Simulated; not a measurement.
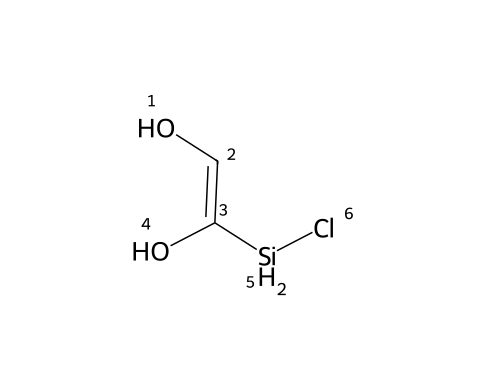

Skeletal drawing with numbered atoms; wedges and dashes mark any stereocentres. The configuration is that of a computed structure (PBE0-D4/def2-TZVP).

> What are the Cahn–Ingold–Prelog descriptors?

C2=C3: E.

> Write the isomeric SMILES.

O/C=C(\O)[SiH2]Cl

Timing: the PBE0-D4/def2-TZVP relaxation behind this (11 atoms in its input) took 2 min of wall time on 4 threads of Arm Neoverse V1. The host was shared with other jobs. The program was a development build.
